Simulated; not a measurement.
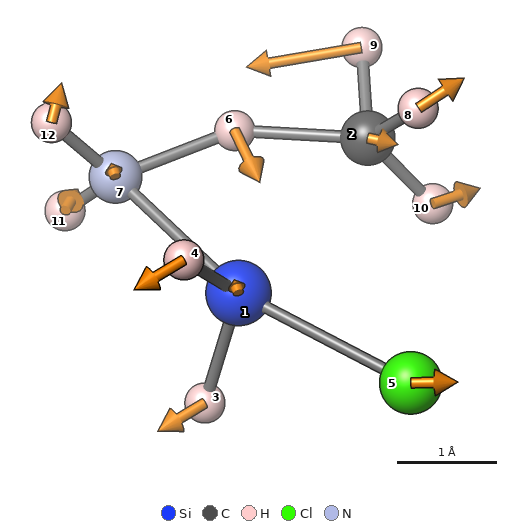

A constrained relaxation of CH$_{8}$ClNSi. The starting structure is drawn; orange arrows show the displacements, magnified 10 times. The two geometries are superimposed by the best rigid fit.

A ball-and-stick model, seen at a tilt.

The reaction that was planned forms Si1–N7, C2–H6 and breaks Si1–C2, H6–N7 (atoms numbered from 1 in input order).

Method: RKS PBE0-D4/def2-SVP. (held fixed: the distance between atoms 1 (Si) and 7 (N), the distance between atoms 2 (C) and 6 (H), the distance between atoms 1 (Si) and 2 (C), the distance between atoms 6 (H) and 7 (N), counting from 1; force threshold 0.04 eV/Å; at most 150 steps)

**Which element moves most?**

Hydrogen: up to 0.12 Å, against 0.05 Å for chlorine.

**Describe the change and its energy.**

The atom that moves furthest after the best rigid fit is H9 (0.12 Å). Largest moves by element: H 0.12 Å, Cl 0.05 Å, C 0.03 Å, N 0.02 Å, Si 0.02 Å. Near-neighbour distances that change, for instance: Si1–Cl5 2.108 → 2.163 Å, Si1–H3 1.459 → 1.490 Å, C2–H10 1.085 → 1.099 Å, C2–H9 1.100 → 1.111 Å. Among the angles between lasting bonds that change: C2–H6–N7 150.9° → 157.1°, H6–C2–H9 79.9° → 74.5°, H3–Si1–H4 129.0° → 124.3°. After 3 geometry steps the energy has fallen by 11.0 kJ/mol. The largest force component left free by the constraints goes from 0.61 to 0.033 eV/Å. Cost: 6.5 s on 4 threads of Arm Neoverse V2, with other jobs on the host.
